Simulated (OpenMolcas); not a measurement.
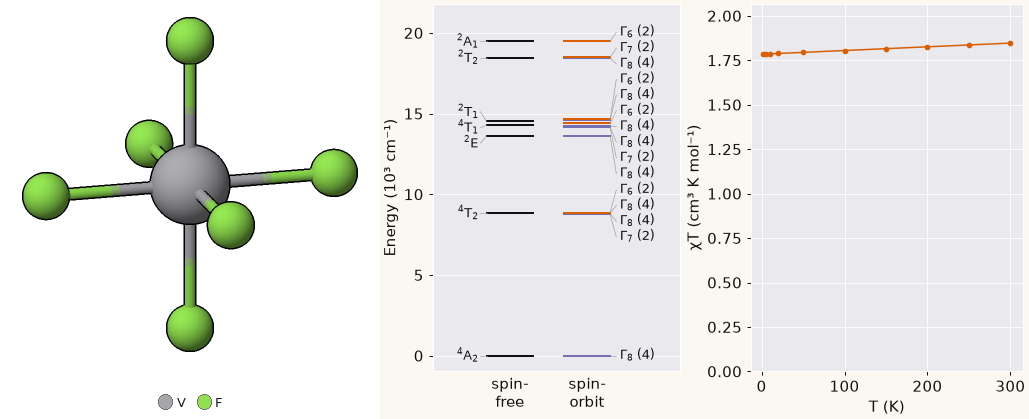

V²⁺ (3d³) as a dopant in NaF, a cluster with its 6 nearest F⁻ at 2.272 Å (octahedron) embedded in model potentials and point charges; the geometry was set, not optimised, and its levels and susceptibility. Labels give the representation in O, Td, D4 or D3 as the site allows (double group for half-integer spin) where it could be assigned and, in brackets, the degeneracy; spin-free states, where drawn, share the zero of the spin-orbit levels. The calculation used state-averaged SS-CASPT2, IPEA shift 0.25, imaginary shift 0.1 hartree, closed shells 3s 3p correlated, active space 3 electrons in the shell 3d, basis ANO-RCC-VDZP on all atoms, DKH2 scalar Hamiltonian, spin-orbit coupling by RASSI with atomic mean-field integrals (OpenMolcas). Powder susceptibility by Van Vleck's formula.

### What does the figure show?

The ground level is Γ₈, 4-fold degenerate, 100 % from states of spin multiplicity 4. The next level lies at 8,760 cm⁻¹ (Γ₇). The lowest spin-free state is ⁴A₂, from the free-ion F term; of the same spin there follow at 8,830 cm⁻¹ (⁴T₂) and 14,300 cm⁻¹ (⁴T₁) above it. χT is 1.78 cm³ K mol⁻¹ at 2 K and 1.85 at 300 K, an effective moment of 3.84 μB.

Caveat: the geometry is set by hand, with no relaxation and no charge compensation.

Timing: the OpenMolcas run behind this (19 atoms in its input) needed 2.4 min (wall time) on one thread of Arm Neoverse V2. Launch command: `OMP_NUM_THREADS=1 MOLCAS_MEM=2457 MOLCAS_PROJECT=a pymolcas a.inp > a.log`. The host was shared with other jobs.
